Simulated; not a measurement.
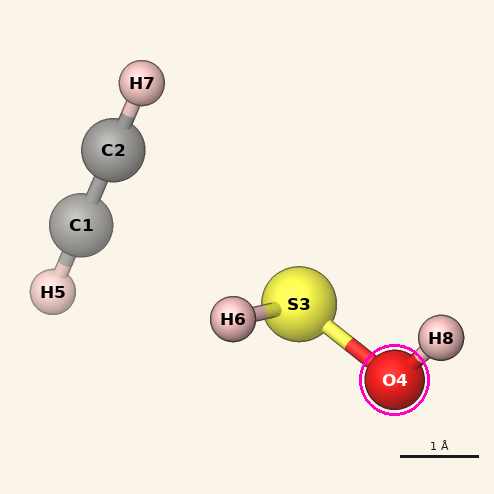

Orthographic view. Distant atoms are faded towards the background colour. The computed structure is the end point of a PBE0-D4/def2-TZVP optimisation. No frequency run is at hand to confirm it as a minimum.

**Name the neighbours of the circled atom.**

The circled atom is O4; it is bonded to S3, H8.

**Of S3 and H6, which is nearer the viewer?**

H6; the bond to S3 points away from the viewer, so it looks shorter than its 1.35 Å.

**Which atom is farthest from the viewer?**

H5, 1.4 Å behind the mean position.

**Which two atoms are farthest apart in space?**

H5 and H8, 5.57 Å.

Cost: the PBE0-D4/def2-TZVP run behind this (8 atoms in its input) needed 21 s on 2 threads of Arm Neoverse V2. The host was shared with other jobs. The program was a development build.
